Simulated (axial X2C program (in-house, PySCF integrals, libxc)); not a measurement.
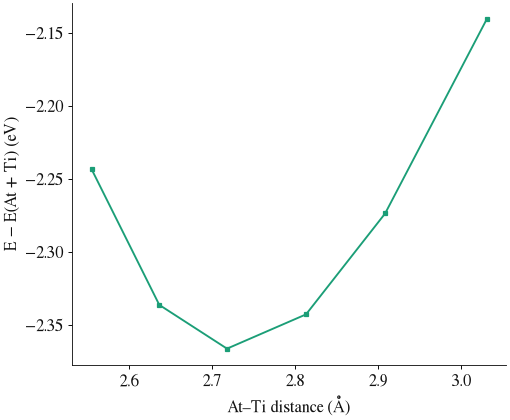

Figure 1. Energy at 6 bond lengths, for one set of occupations held fixed; the line joins the points. A polynomial of degree 4 through 6 points gives rₑ = 2.725 Å, ωₑ = 218.6 cm⁻¹, ωₑxₑ = 0.56 cm⁻¹ and Bₑ = 0.05814 cm⁻¹. The minimum lies 2.37 eV below At + Ti, each computed as one determinant at the same level.

Relativistic diatomic calculation for AtTi

System: AtTi, single determinant with Ω = 9/2 (not the lowest found).
Method: PBE0, two-component X2C with atomic mean-field Coulomb and Gaunt terms, At dyall-cv3z, Ti dyall-cv3z (cores contracted) (axial X2C program (in-house, PySCF integrals, libxc)).

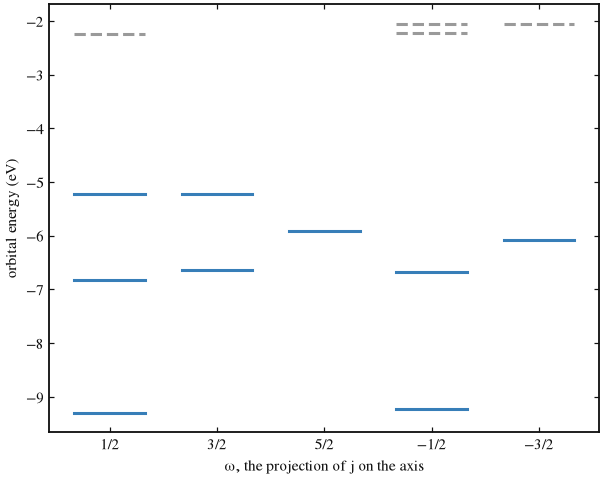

Figure 2. Orbital energies near the frontier at 2.72 Å, filled (solid) and empty (dashed). The highest filled spinor (1/2; 54 % Ti s, 34 % Ti d) lies at −5.21 eV, the lowest empty one (1/2; 50 % Ti d, 30 % Ti p) at −2.23 eV.

These pictures come from the run below.

### Input
```
{"zs": [85, 22], "q": 0, "bas": ["dyall-cv3z", "dyall-cv3z"], "levels": ["PBE0", "HF", "PBE50"], "cc": true, "r0": 2.83, "thr": -1.0, "nmax": 90, "npts": 10, "nst": 2, "ntry": 6}
```

The line is the task of a batch: nuclear charges, charge, bases, the levels to run, a first guess of the distance and further settings. This report covers PBE0 with spin-orbit coupling. The log is that of the reference distance 2.718 Å, started from orbitals converged before.

Launched within a batch (the task file carries these settings):
```bash
python <driver script> task.json out
```

### The program's output
```
two-component X2C + atomic mean field  PBE0
basis functions 264  fitting functions 1472  grid points 5804
iter        total energy     max residual
   1     -23738.143150796     1.11e-05
   2     -23738.143150801     4.97e-06
   3     -23738.143150803     3.76e-06
converged
one-electron -33107.12606126  Coulomb 9491.47744322  exact exchange -114.06272295  xc functional -349.34595736  nuclear repulsion 364.07703621  atomic mean-field constant -23.16288865
```

### The points of the curve

```
R (Å)    E (hartree)  dipole (D; origin at the first atom, positive when the second is positive)  highest filled (eV)  lowest empty (eV)
2.555  −23738.138632                                                                        3.49                −4.98              −2.03
2.636  −23738.142050                                                                        3.75                −5.11              −2.13
2.718  −23738.143151                                                                        4.02                −5.21              −2.23
2.813  −23738.142288                                                                        4.36                −5.27              −2.35
2.908  −23738.139750                                                                        4.72                −5.33              −2.47
3.031  −23738.134862                                                                        5.19                −5.40              −2.62
```

### Summary

```
                 quantity                                                                 value
                  outcome                                                             converged
           bond length rₑ                                                               2.725 Å
                       ωₑ                                                            218.6 cm⁻¹
    energy at the minimum                                                  −23738.14316 hartree
depth below the fragments                                                               2.37 eV
                 hardware  1 thread of Arm Neoverse V1, 24 GiB of memory available, shared host
                wall time                                                                  11 s
```

### Remarks

To bear in mind: 6 of the 10 points asked for were kept.
